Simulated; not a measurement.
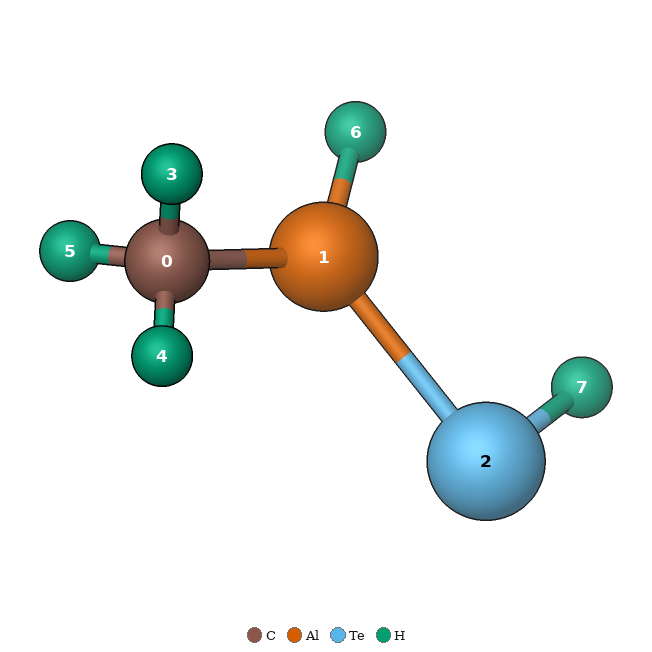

The structure as it stands in the input. Atoms are numbered from 0, in the order of the input.

Input:

```yaml
crystal:
  periodic: [false, false, false]
  atoms:
    - {symbol: C, position_ang: [-0.820268, 1.106411, -0.419175]}
    - {symbol: Al, position_ang: [0.540267, -0.258779, -0.143409]}
    - {symbol: Te, position_ang: [0.151133, -2.006240, 1.648222]}
    - {symbol: H, position_ang: [-0.397795, 2.104736, -0.264066]}
    - {symbol: H, position_ang: [-1.677757, 0.995956, 0.247873]}
    - {symbol: H, position_ang: [-1.187893, 1.077440, -1.450261]}
    - {symbol: H, position_ang: [1.885130, -0.343277, -0.977016]}
    - {symbol: H, position_ang: [1.599383, -2.733245, 1.302132]}
basis:
  gaussian: {orbitals: def2-SVP}
hamiltonian: {xc: {name: revPBE}, dispersion: d4}
md: {timestep: 0.5 fs, n_steps: 30, ensemble: nve, temperature: 300, initial_velocities: maxwell_boltzmann, seed: 444}
```

Command:

```sh
dft run in.yaml --threads 2 --pin off --events-out ev --progress --plain --max-ram 4352MiB
```

What the program printed (its end):

```
mean field -15005.83116605 eV, -551.4541240347 hartree, gradient 1.8e-5 eV, S^2 0.000000; 1 other end points of the search recorded, 0 dependent functions left out
the calculation of the forces begins
reference -15005.83121202 eV, -551.4541257240 hartree; 24, 24 occupied and 59, 59 virtual orbitals, 961 factors
md step    30: t =    15.00 fs  T =    99.6 K  F+E_penalty+E_count = -15006.21995077 eV  E_kin = 0.077265 eV  conserved = -15006.14268610 eV  (27 SCF iters, 3 dispersion substeps)
Total energy: -15006.21999674 eV, -551.4684132988 hartree
Atom 0 at    -0.821718     1.134248    -0.420740 Å, force    -1.088557     0.851201     0.081572 eV/Å
Atom 1 at     0.535981    -0.257323    -0.148406 Å, force     0.056252    -0.306569    -0.061114 eV/Å
Atom 2 at     0.152641    -2.008986     1.650262 Å, force    -0.432978     0.120608     0.317041 eV/Å
Atom 3 at    -0.492986     2.177620    -0.053020 Å, force    -0.273660    -1.052901    -0.474195 eV/Å
Atom 4 at    -1.859686     0.930789     0.095150 Å, force     1.565866     0.183136    -0.874330 eV/Å
Atom 5 at    -0.955706     1.193983    -1.560384 Å, force    -0.124098     0.138454     1.042005 eV/Å
Atom 6 at     1.795443    -0.638712    -1.086863 Å, force    -0.111735     0.306319     0.069529 eV/Å
Atom 7 at     1.675098    -2.585120     1.357953 Å, force     0.408911    -0.240248    -0.100507 eV/Å
Dipole moment:    -0.042961     0.248884    -0.106056 e Å
```

The calculation finished and met its thresholds.

Cost: the run behind this (8 atoms in its input) took 36 s of wall time on 2 threads of Arm Neoverse V2. The host was shared with other jobs. The program was a development build.
